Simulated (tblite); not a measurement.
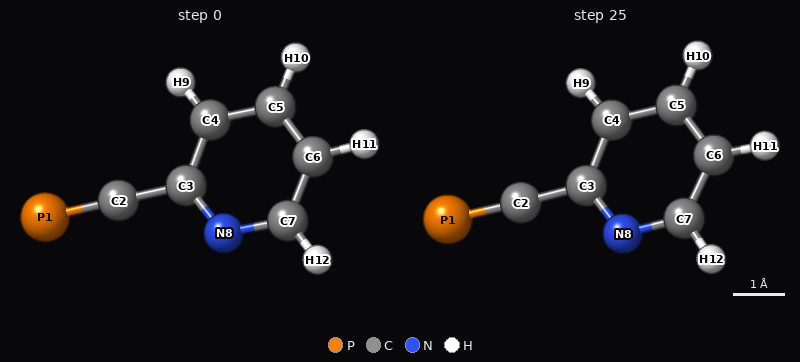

The structure of C6H4NP before (left) and after (right) a relaxation, at one scale.

The picture is a ball-and-stick view, seen at a tilt.

The calculation used GFN2-xTB geometry optimisation, gas phase (tblite). 

What changed between the two?

Answer. After 25 geometry steps the energy has fallen by 0.253 eV. The largest move after the best rigid fit is that of H12, 0.13 Å. By element the largest moves are H 0.13 Å, C 0.10 Å, P 0.08 Å, N 0.02 Å. Some distances before and after: C7–N8 1.368 → 1.316 Å, C2–C3 1.438 → 1.404 Å, C5–H10 1.062 → 1.081 Å, C6–H11 1.096 → 1.079 Å. Bond angles that change, for instance: C6–C7–N8 116.5° → 123.8°, N8–C7–H12 121.5° → 115.2°, C5–C6–C7 122.2° → 118.1°.
